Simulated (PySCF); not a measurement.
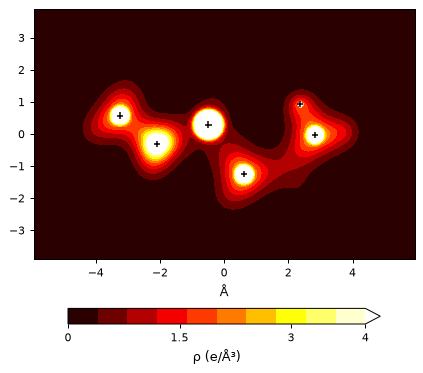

The electron density on a plane through atoms (crosses mark nuclei in the plane).

These are results of PBE0/pcSseg-1, SCF density, gas phase, non-relativistic (PySCF), not measurements.

Candidates:
A. C$_{4}$H$_{14}$N$_{2}$Si
B. CH$_{12}$OSi$_{4}$
C. C$_{3}$H$_{8}$BF$_{3}$O$_{2}$Si (SMILES COB(OC)[SiH2]C(F)(F)F)

Question: Which system is this?

Answer: Candidate A: C$_{4}$H$_{14}$N$_{2}$Si on the plane of atoms Si4, N6 and C7, which holds C, Si, N and H. C–N (1.44 Å): ρ at the midpoint is about 1.9 e/Å³. Si–N (1.72 Å): ρ is about 1.1 e/Å³ halfway.

Cost: 3 timed runs behind this (PBE0/pcSseg-1 NMR shielding; inputs of 18 to 21 atoms) took 68 to 88 s of wall time each, on one thread of Arm Neoverse N1. The hosts were shared with other jobs.
